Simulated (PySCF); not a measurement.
# Single-point calculation, with input and output: C2H5N

The run: single-point calculation of C2H5N (aziridine), SMILES C1CN1. Method and program: RPA (PBE)/def2-SVPD, RKS (PySCF 2.14.0).

The geometry comes from this level: PBE0-D4/def2-TZVP.

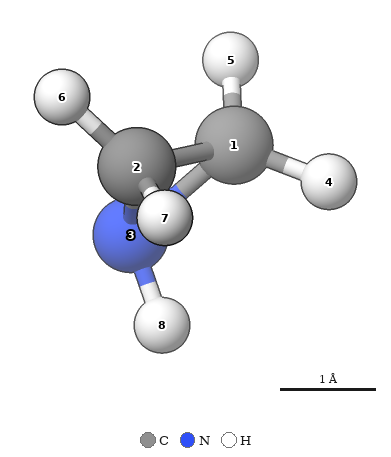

**Figure 1.** The structure (ball-and-stick view, seen at a tilt; atoms are numbered from 1 in the order of the input). Bond lengths as drawn: C–C 1.47 Å, C–H 1.08 to 1.09 Å, C–N 1.46 Å and H–N 1.01 Å.

**The input (run.py)**
```python
from pyscf import gto, dft
from pyscf.gw.rpa import RPA

mol = gto.M(
    atom='''
C       -0.441950       0.372860      -0.526630
C        0.701820       0.041300       0.342680
N       -0.646410      -0.379240       0.705850
H       -0.523890      -0.146250      -1.476300
H       -0.850360       1.377350      -0.521460
H        1.130680       0.803020       0.984310
H        1.406100      -0.705720      -0.009460
H       -0.775990      -1.363310       0.501020
''',
    verbose=3,
    max_memory=1860,
    charge=0,
    spin=0,
    basis='def2-svpd',
)

mf = dft.RKS(mol, xc='pbe')
mf.grids.level = 5
mf.conv_tol = 1e-10
mf.kernel()
if not mf.converged:
    mf = mf.newton().run(mf.mo_coeff, mf.mo_occ)

rpa = RPA(mf, frozen=3)
rpa.kernel()
e_exx = mf.to_hf().energy_tot(mf.make_rdm1())
e_final = e_exx + rpa.e_corr
print(f'total energy: {e_final:.8f} hartree')
```

Hardware: 1 thread of Arm Neoverse V1, 24 GiB of memory available, shared host.

Launched with:
```bash
OMP_NUM_THREADS=1 python run.py
```

**The program's output**
```
converged SCF energy = -133.65992951029
E(RPA) = -133.685639882113  E_corr = -0.755014263084051  E_hf = -132.930625619028
total energy: -133.68312465 hartree
```

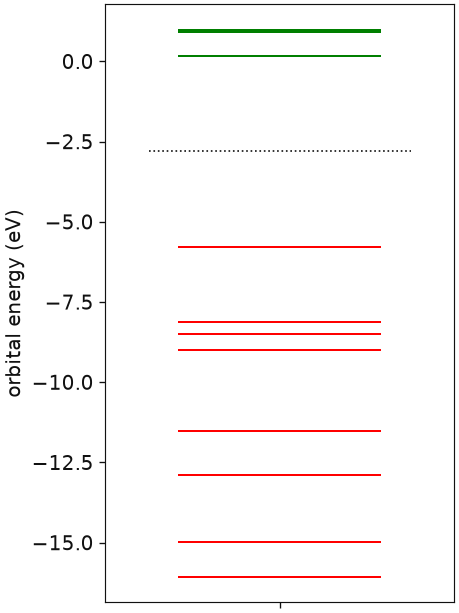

**Figure 2.** Orbital energies near the frontier (SCF reference); the dotted line parts filled from empty levels, and levels within 0.02 eV of each other stand side by side. Highest filled −5.78 eV, lowest empty 0.18 eV, 5.96 eV apart.

**Summary**

| quantity | value |
| --- | --- |
| outcome | converged |
| total energy | −133.683125 hartree |
| SCF energy | −133.659930 hartree |
| correlation energy | −0.755014 hartree |
| basis functions | 100 |
| HOMO of the SCF reference | −5.78 eV |
| LUMO of the SCF reference | 0.18 eV |
| wall time | 16 s |
| peak memory | 0.5 GiB |
